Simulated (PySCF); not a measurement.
# Run report: C$_{2}$H$_{6}$O$_{3}$Si$_{3}$, geometry relaxation

C$_{2}$H$_{6}$O$_{3}$Si$_{3}$, SMILES C#C[SiH]1O[SiH2]O[SiH2]O1, computed with PBE0-D3(BJ)/def2-SVP geometry optimisation, gas phase (PySCF 2.14.0).

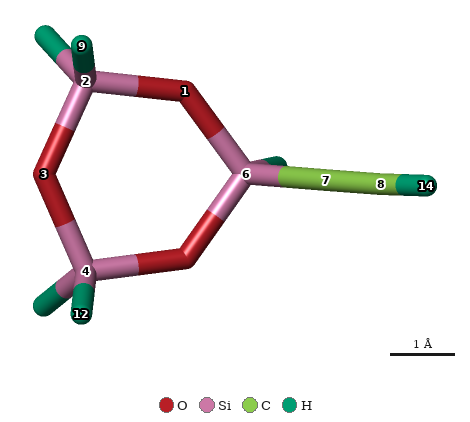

Fig. 1: The starting structure (stick view, seen at a tilt; atoms are numbered from 1 in the order of the input).

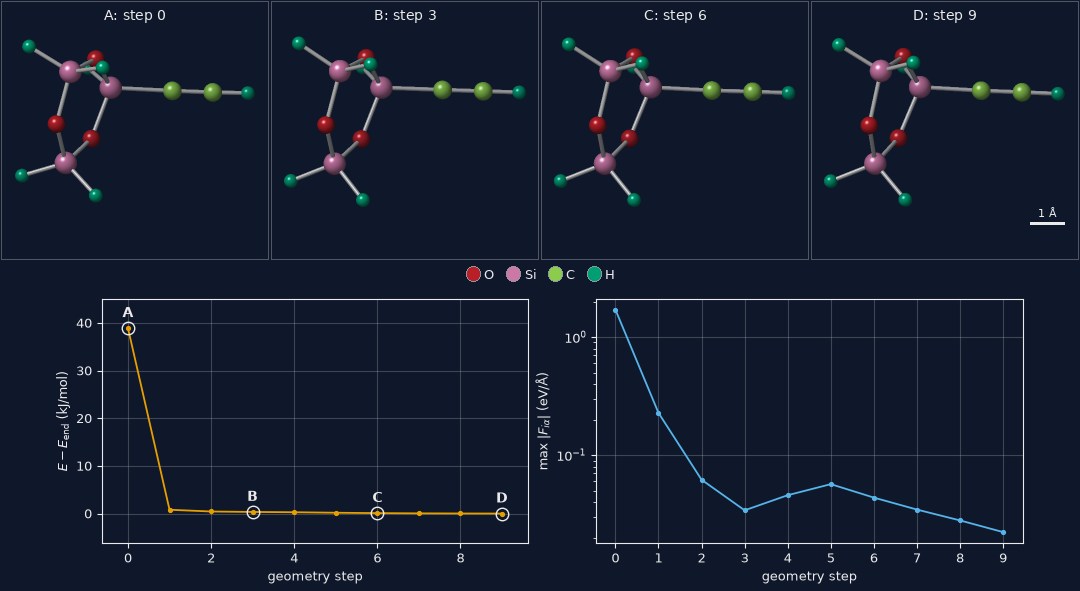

Fig. 2: Frames of the relaxation (ball-and-stick view, seen at a tilt) above the curves, on which the letters mark them (steps are counted from 0).

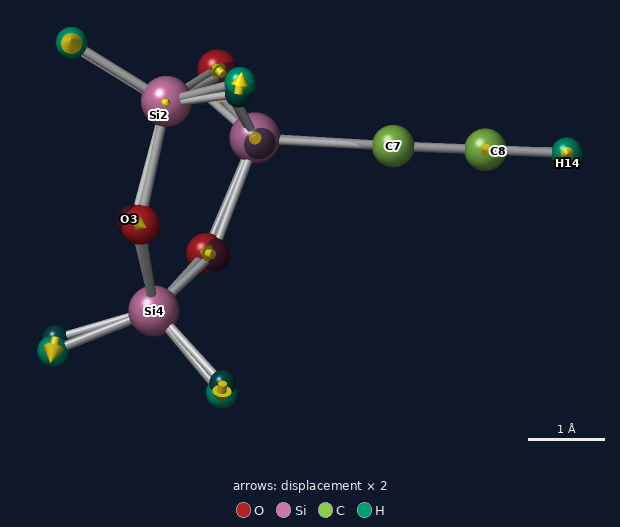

Fig. 3: Start (faint) and end (solid) with the displacements as yellow arrows, magnified 2 times (ball-and-stick view, seen at a tilt). The two geometries are laid on each other by the best rigid fit. After 9 geometry steps the energy has fallen by 38.9 kJ/mol. Largest force component: 1.7 eV/Å at the start, 0.022 eV/Å at the end. The largest move after the best rigid fit is that of H13, 0.26 Å. By element the largest moves are H 0.26 Å, O 0.12 Å, Si 0.07 Å, C 0.06 Å. Distances before and after: O1–Si2 1.614 → 1.664 Å, Si4–O5 1.618 → 1.665 Å, O1–Si6 1.617 → 1.658 Å, Si2–H10 1.444 → 1.485 Å. Among the angles that change: H11–Si4–H12 121.0° → 111.6°, H9–Si2–H10 119.9° → 111.6°, C7–Si6–H13 117.2° → 110.7°. (Atoms are counted from 1 in the order of the input.)

The input that produced these results follows, with the program's output.

**The input**
```
{"job": {"xc": "PBE0", "basis": "def2-SVP", "d3": "d3bj", "grid": 2, "kind": "geom", "shake": 0.01}, "charge": 0, "multiplicity": 1}
O     -1.239510     0.091597    -0.667566
Si    -1.782707    -1.014407     0.375229
O     -0.510991    -1.797100     0.979023
Si     1.135549    -1.593614     0.728111
O      1.316400    -0.423331    -0.374482
Si     0.241986     0.554209    -1.119877
C      0.546862     2.280594    -0.539883
C      0.749375     3.419163    -0.189799
H     -2.415027    -0.304322     1.500177
H     -2.540836    -1.981752    -0.383597
H      1.580319    -2.825474     0.131271
H      1.687164    -1.132766     1.989014
H      0.336768     0.307167    -2.552865
H      0.888171     4.405429     0.139654
```

The first line tells a small driver script what to run in PySCF; the rest is the geometry in Å.

Command:
```bash
OMP_NUM_THREADS=1 python <driver script> task.json out
```

**Log**
```
step   0  E = -1172.96197295  max force = 0.033230
step   1  E = -1172.97648644  max force = 0.004432
step   2  E = -1172.97662604  max force = 0.001203
step   3  E = -1172.97666301  max force = 0.000662
step   4  E = -1172.97668610  max force = 0.000890
step   5  E = -1172.97672511  max force = 0.001105
step   6  E = -1172.97675571  max force = 0.000849
step   7  E = -1172.97677505  max force = 0.000672
step   8  E = -1172.97678447  max force = 0.000545
step   9  E = -1172.97679098  max force = 0.000435
optimisation converged
```

**Trajectory as extended XYZ (Å, eV, eV/Å), 10 frames, from step=0 to step=9**
```
14
Properties=species:S:1:pos:R:3:forces:R:3 step=0 energy=-31917.92103
O    -1.2395    0.0916   -0.6676   -0.6025   1.0031  -0.7549
Si   -1.7827   -1.0144    0.3752   -1.0326  -0.0788   0.8237
O    -0.5110   -1.7971    0.9790    1.7087  -0.7500   0.6364
Si    1.1356   -1.5936    0.7281   -1.3621  -0.4926   0.7054
O     1.3164   -0.4233   -0.3745    0.8001   0.5818  -0.5496
Si    0.2420    0.5542   -1.1199    0.5499   1.0700  -0.3164
C     0.5469    2.2806   -0.5399   -0.1607  -1.1276  -0.6428
C     0.7494    3.4192   -0.1898   -0.1215  -0.2814  -0.0403
H    -2.4150   -0.3043    1.5002   -0.5115   0.0043   0.0880
H    -2.5408   -1.9817   -0.3836   -0.8446  -0.4417  -0.2600
H     1.5803   -2.8255    0.1313    0.6457  -0.8292  -0.0799
H     1.6872   -1.1328    1.9890    0.5340  -0.0699   0.5621
H     0.3368    0.3072   -2.5529    0.1812   0.3223  -0.5105
H     0.8882    4.4054    0.1396    0.2158   1.0897   0.3388
14
Properties=species:S:1:pos:R:3:forces:R:3 step=1 energy=-31918.31597
O    -1.2606    0.1103   -0.6679   -0.0100   0.0753  -0.0905
Si   -1.8280   -1.0300    0.4025    0.2279   0.0928   0.0178
O    -0.4922   -1.8219    1.0017   -0.1166  -0.0440   0.0550
Si    1.1407   -1.6397    0.7592   -0.1024   0.2203  -0.1063
O     1.3321   -0.4254   -0.3677    0.0307  -0.0139  -0.0144
Si    0.2604    0.5807   -1.1390   -0.0463  -0.0688   0.1382
C     0.5511    2.3102   -0.6143   -0.0124  -0.1444   0.0180
C     0.7425    3.4567   -0.2575   -0.0169   0.1009   0.0251
H    -2.5515   -0.3559    1.5116   -0.0054  -0.0222  -0.0086
H    -2.6936   -1.9875   -0.3226   -0.0632  -0.0605  -0.0179
H     1.7022   -2.8962    0.2169    0.0605  -0.0914  -0.0206
H     1.7887   -1.2412    2.0322    0.0365  -0.0060   0.0310
H     0.4020    0.4529   -2.6054    0.0043  -0.0011  -0.0002
H     0.8995    4.4723    0.0649    0.0133  -0.0372  -0.0266
14
Properties=species:S:1:pos:R:3:forces:R:3 step=2 energy=-31918.31976
O    -1.2642    0.1122   -0.6759   -0.0263   0.0125  -0.0523
Si   -1.8251   -1.0255    0.4000    0.0619   0.0098   0.0071
O    -0.4940   -1.8175    1.0059   -0.0324  -0.0173   0.0256
Si    1.1388   -1.6339    0.7575   -0.0030   0.0616  -0.0358
O     1.3330   -0.4255   -0.3722    0.0156  -0.0340  -0.0102
Si    0.2584    0.5779   -1.1391   -0.0124  -0.0151   0.0279
C     0.5477    2.3020   -0.6076    0.0072  -0.0029   0.0477
C     0.7396    3.4495   -0.2520   -0.0191   0.0009  -0.0140
H    -2.5506   -0.3509    1.5064   -0.0058  -0.0017   0.0004
H    -2.6957   -1.9917   -0.3168   -0.0063  -0.0004   0.0020
H     1.7050   -2.8971    0.2203    0.0055  -0.0047   0.0072
H     1.7944   -1.2333    2.0285    0.0027  -0.0093   0.0021
H     0.4039    0.4542   -2.6055    0.0016  -0.0009  -0.0017
H     0.9020    4.4648    0.0652    0.0109   0.0016  -0.0059
14
Properties=species:S:1:pos:R:3:forces:R:3 step=3 energy=-31918.32077
O    -1.2672    0.1104   -0.6849   -0.0127  -0.0191  -0.0290
Si   -1.8227   -1.0225    0.3989   -0.0192  -0.0138   0.0150
O    -0.4940   -1.8124    1.0113    0.0015   0.0082   0.0058
Si    1.1387   -1.6302    0.7565    0.0242  -0.0086   0.0098
O     1.3334   -0.4288   -0.3785    0.0000  -0.0310  -0.0152
Si    0.2570    0.5750   -1.1415    0.0067   0.0315  -0.0093
C     0.5451    2.2964   -0.6007    0.0055   0.0048   0.0341
C     0.7367    3.4445   -0.2467   -0.0070  -0.0048  -0.0201
H    -2.5507   -0.3429    1.5008    0.0018   0.0029   0.0023
H    -2.6947   -1.9944   -0.3101    0.0069   0.0101   0.0010
H     1.7033   -2.8984    0.2268   -0.0062   0.0126   0.0040
H     1.7994   -1.2273    2.0246   -0.0062  -0.0016  -0.0020
H     0.4056    0.4557   -2.6081    0.0011   0.0047   0.0018
H     0.9036    4.4603    0.0662    0.0036   0.0040   0.0018
14
Properties=species:S:1:pos:R:3:forces:R:3 step=4 energy=-31918.32140
O    -1.2691    0.1057   -0.6953    0.0033  -0.0351  -0.0147
Si   -1.8216   -1.0194    0.3987   -0.0458  -0.0135   0.0155
O    -0.4936   -1.8050    1.0180    0.0186   0.0214  -0.0050
Si    1.1390   -1.6276    0.7566    0.0199  -0.0343   0.0322
O     1.3332   -0.4348   -0.3866   -0.0100  -0.0213  -0.0230
Si    0.2565    0.5718   -1.1458    0.0113   0.0425  -0.0098
C     0.5432    2.2903   -0.5942    0.0023   0.0046   0.0182
C     0.7341    3.4389   -0.2416    0.0030  -0.0033  -0.0192
H    -2.5503   -0.3315    1.4950    0.0052   0.0027   0.0029
H    -2.6939   -1.9970   -0.3021    0.0084   0.0099  -0.0011
H     1.6994   -2.9009    0.2348   -0.0069   0.0134  -0.0010
H     1.8045   -1.2195    2.0205   -0.0080   0.0029  -0.0021
H     0.4081    0.4594   -2.6124    0.0010   0.0078   0.0014
H     0.9038    4.4550    0.0690   -0.0022   0.0025   0.0056
14
Properties=species:S:1:pos:R:3:forces:R:3 step=5 energy=-31918.32246
O    -1.2710    0.0922   -0.7190    0.0242  -0.0479   0.0068
Si   -1.8204   -1.0119    0.3992   -0.0568  -0.0002   0.0060
O    -0.4930   -1.7855    1.0340    0.0350   0.0306  -0.0147
Si    1.1396   -1.6227    0.7579   -0.0011  -0.0505   0.0515
O     1.3322   -0.4511   -0.4062   -0.0181   0.0001  -0.0346
Si    0.2568    0.5642   -1.1568    0.0107   0.0348   0.0053
C     0.5408    2.2760   -0.5818   -0.0039   0.0029  -0.0114
C     0.7295    3.4255   -0.2312    0.0175  -0.0002  -0.0099
H    -2.5486   -0.3025    1.4821    0.0070   0.0001   0.0031
H    -2.6930   -2.0021   -0.2827    0.0053   0.0056  -0.0030
H     1.6884   -2.9078    0.2538   -0.0037   0.0081  -0.0071
H     1.8155   -1.1999    2.0111   -0.0069   0.0067  -0.0009
H     0.4150    0.4693   -2.6237    0.0007   0.0102   0.0000
H     0.9017    4.4416    0.0780   -0.0099  -0.0004   0.0089
14
Properties=species:S:1:pos:R:3:forces:R:3 step=6 energy=-31918.32329
O    -1.2705    0.0764   -0.7427    0.0245  -0.0385   0.0160
Si   -1.8205   -1.0028    0.4001   -0.0362   0.0131  -0.0066
O    -0.4927   -1.7627    1.0504    0.0324   0.0230  -0.0116
Si    1.1394   -1.6185    0.7601   -0.0193  -0.0376   0.0437
O     1.3310   -0.4697   -0.4269   -0.0116   0.0145  -0.0349
Si    0.2587    0.5556   -1.1692    0.0053   0.0110   0.0197
C     0.5405    2.2607   -0.5729   -0.0075   0.0042  -0.0308
C     0.7265    3.4105   -0.2216    0.0216  -0.0004   0.0048
H    -2.5464   -0.2701    1.4690    0.0044  -0.0023   0.0024
H    -2.6937   -2.0053   -0.2620    0.0001   0.0009  -0.0022
H     1.6750   -2.9154    0.2740    0.0006   0.0012  -0.0073
H     1.8259   -1.1787    2.0015   -0.0031   0.0054   0.0005
H     0.4227    0.4793   -2.6363    0.0001   0.0076  -0.0008
H     0.8975    4.4258    0.0911   -0.0112  -0.0022   0.0070
14
Properties=species:S:1:pos:R:3:forces:R:3 step=7 energy=-31918.32382
O    -1.2682    0.0635   -0.7606    0.0091  -0.0159   0.0108
Si   -1.8216   -0.9938    0.4009   -0.0053   0.0165  -0.0121
O    -0.4930   -1.7425    1.0630    0.0157   0.0074  -0.0008
Si    1.1381   -1.6150    0.7624   -0.0217  -0.0115   0.0182
O     1.3301   -0.4852   -0.4437    0.0016   0.0137  -0.0219
Si    0.2614    0.5478   -1.1802    0.0002  -0.0089   0.0225
C     0.5423    2.2483   -0.5704   -0.0074   0.0075  -0.0346
C     0.7267    3.3969   -0.2143    0.0146  -0.0037   0.0182
H    -2.5445   -0.2426    1.4588    0.0001  -0.0027   0.0012
H    -2.6960   -2.0054   -0.2451   -0.0033  -0.0015  -0.0002
H     1.6631   -2.9214    0.2906    0.0027  -0.0029  -0.0032
H     1.8329   -1.1607    1.9939    0.0003   0.0015   0.0012
H     0.4285    0.4851   -2.6474   -0.0005   0.0020  -0.0006
H     0.8936    4.4104    0.1067   -0.0062  -0.0015   0.0013
14
Properties=species:S:1:pos:R:3:forces:R:3 step=8 energy=-31918.32408
O    -1.2664    0.0569   -0.7705   -0.0046   0.0021   0.0003
Si   -1.8229   -0.9869    0.4012    0.0116   0.0101  -0.0082
O    -0.4940   -1.7293    1.0700   -0.0005  -0.0030   0.0067
Si    1.1364   -1.6124    0.7640   -0.0111   0.0067  -0.0027
O     1.3299   -0.4941   -0.4537    0.0084   0.0038  -0.0064
Si    0.2634    0.5423   -1.1880   -0.0015  -0.0127   0.0161
C     0.5448    2.2409   -0.5731   -0.0047   0.0093  -0.0280
C     0.7293    3.3871   -0.2093    0.0047  -0.0070   0.0234
H    -2.5438   -0.2252    1.4528   -0.0021  -0.0013   0.0000
H    -2.6986   -2.0035   -0.2351   -0.0031  -0.0014   0.0008
H     1.6554   -2.9244    0.3011    0.0020  -0.0030   0.0005
H     1.8361   -1.1492    1.9895    0.0015  -0.0014   0.0009
H     0.4310    0.4850   -2.6553   -0.0005  -0.0022   0.0000
H     0.8928    4.3981    0.1210   -0.0001   0.0001  -0.0035
14
Properties=species:S:1:pos:R:3:forces:R:3 step=9 energy=-31918.32425
O    -1.2654    0.0526   -0.7791   -0.0128   0.0137  -0.0093
Si   -1.8243   -0.9794    0.4011    0.0164  -0.0007   0.0003
O    -0.4955   -1.7170    1.0759   -0.0121  -0.0073   0.0094
Si    1.1342   -1.6092    0.7654    0.0032   0.0158  -0.0159
O     1.3298   -0.5014   -0.4626    0.0089  -0.0067   0.0068
Si    0.2648    0.5368   -1.1959   -0.0007  -0.0083   0.0063
C     0.5478    2.2342   -0.5780   -0.0011   0.0082  -0.0178
C     0.7336    3.3766   -0.2034   -0.0040  -0.0080   0.0223
H    -2.5440   -0.2088    1.4471   -0.0024   0.0007  -0.0008
H    -2.7016   -2.0002   -0.2263   -0.0012  -0.0004   0.0010
H     1.6481   -2.9264    0.3112    0.0000  -0.0015   0.0028
H     1.8383   -1.1384    1.9854    0.0012  -0.0028   0.0005
H     0.4321    0.4814   -2.6634   -0.0001  -0.0042   0.0006
H     0.8953    4.3845    0.1371    0.0049   0.0015  -0.0063
```

**Summary**

```csv
quantity,value
outcome,converged
total energy,−1172.976791 hartree
dipole moment,0.81 D
point group,Cs
hardware,"1 CPU thread, shared host"
wall time,2.8 min
peak memory,0.79 GiB
```

Hardware: one thread of Arm Neoverse V1. The machine was shared with other jobs.
